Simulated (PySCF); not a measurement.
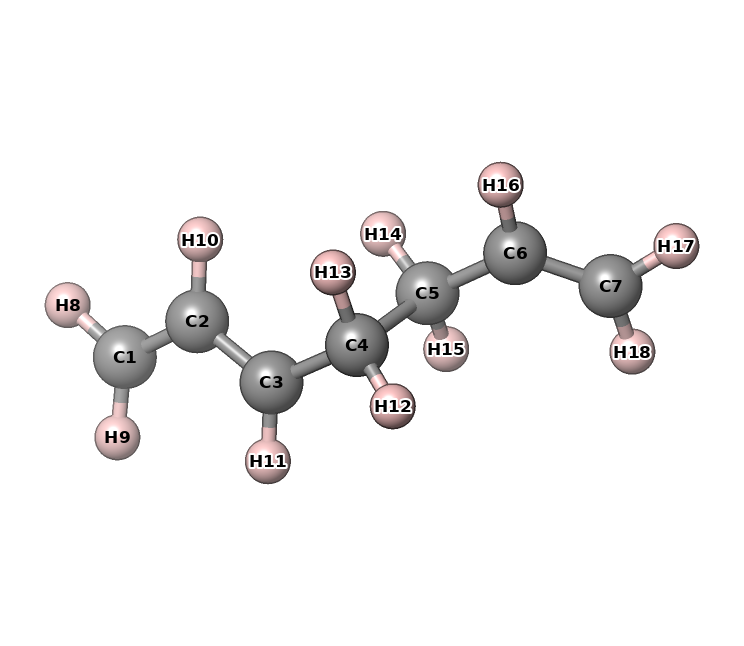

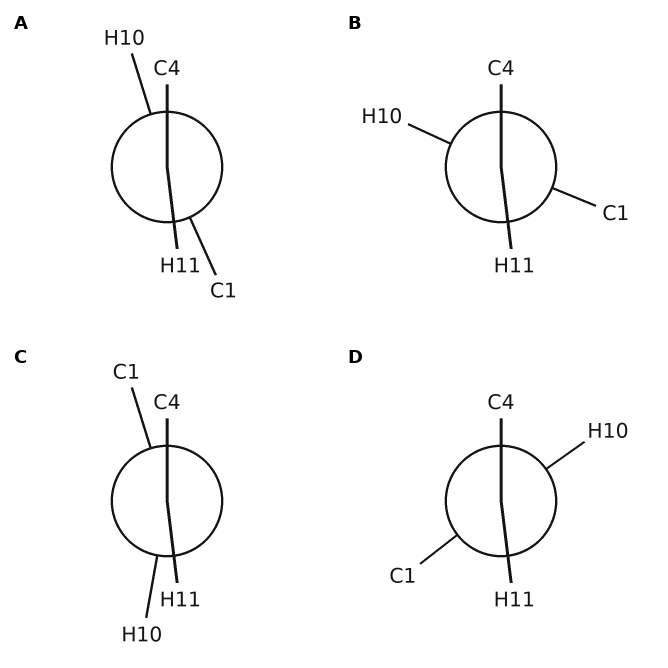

Distant atoms are faded towards the background colour. Bonds that would overlap in a projection are set slightly apart. State: charge +1, singlet. Geometry: a frame of a GFN2-xTB molecular-dynamics simulation, not a minimum.

> Which Newman projection shows the view along C3–C2, with C3 in front?

A. The torsion angle C4–C3–C2–C1 is 172°, antiperiplanar (anti).

The PBE0/pcSseg-1 NMR shielding run behind this (18 atoms in its input) took 55 s (wall time) on one thread (processor not recorded).
